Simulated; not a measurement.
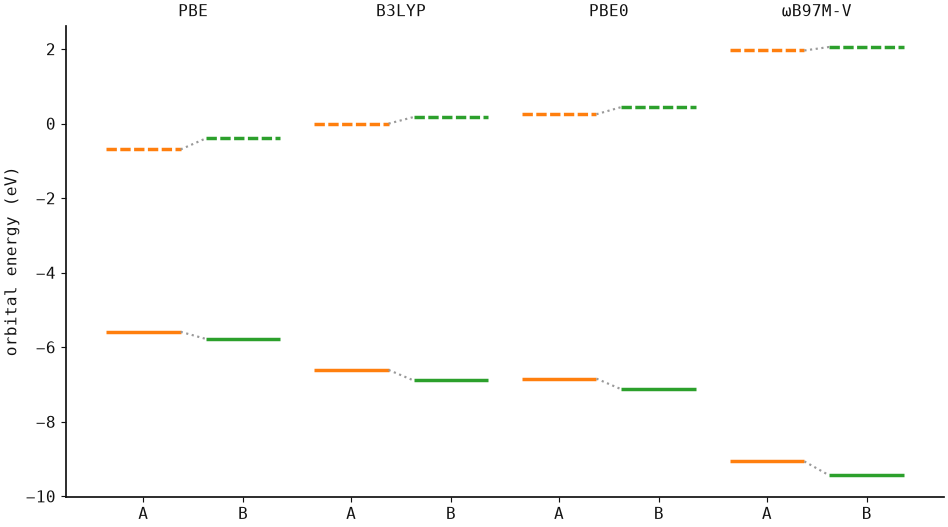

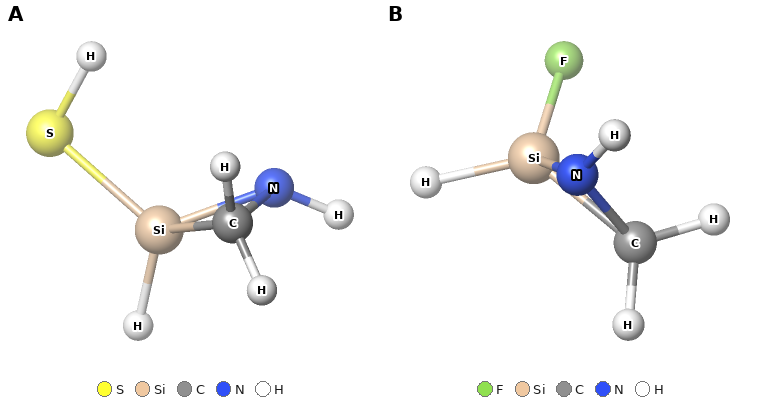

One change: A, CH₅NSSi (SMILES S[Si@@H]1CN1), becomes B, CH₄FNSi (SMILES F[Si@H]1CN1). SH on Si is replaced by F. HOMO (solid) and LUMO (dashed) computed in def2-TZVPP at PBE0-D4/def2-TZVP geometries, both minima by their frequencies, gas phase. Empty levels above zero depend strongly on the basis.

Question: What does the change do to HOMO and LUMO?

Answer: PBE: the HOMO falls by 0.19 eV, the LUMO rises by 0.29 eV, and the separation goes from 4.89 to 5.38 eV. B3LYP: the HOMO falls by 0.28 eV, the LUMO rises by 0.18 eV, and the separation goes from 6.61 to 7.07 eV. PBE0: the HOMO falls by 0.29 eV, the LUMO rises by 0.19 eV, and the separation goes from 7.10 to 7.57 eV. ωB97M-V: the HOMO falls by 0.38 eV, the LUMO rises by 0.09 eV, and the separation goes from 11.03 to 11.50 eV.

Question: Do the functionals agree on the effect?

Answer: They agree on the direction for both levels; the HOMO shift lies between −0.38 and −0.19 eV and the LUMO shift between 0.09 and 0.29 eV, while the separations themselves differ by up to 6.1 eV between functionals.
